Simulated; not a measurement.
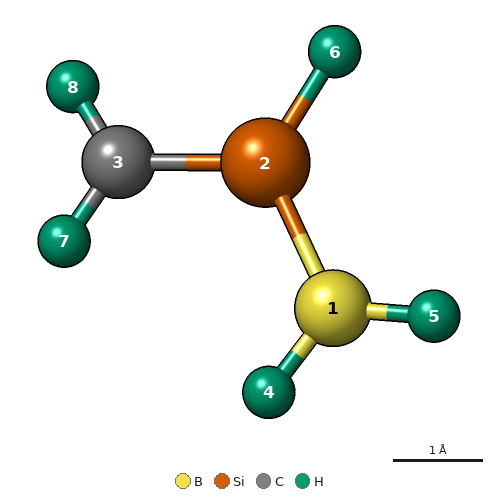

Orthographic view with a scale bar. The computed structure is the end point of a PBE0-D4/def2-TZVP optimisation. No frequency run is at hand to confirm it as a minimum.

Reconstruct the coordinates (Å) as seen: x to the right, y up, z towards the viewer, origin at the mean of the atomic positions.

```xyz
8
CH5BSi
B    1.09  -1.05   0.67
Si   0.33   0.59  -0.11
C   -1.33   0.60  -0.59
H    0.36  -1.99   0.79
H    2.22  -1.14   1.04
H    1.10   1.84  -0.30
H   -1.94  -0.29  -0.47
H   -1.84   1.45  -1.03
```

The PBE0-D4/def2-TZVP run behind this (8 atoms in its input) took 18 s of wall time on 2 threads of Arm Neoverse V1. The host was shared, so the time is rough. The program was a development build.
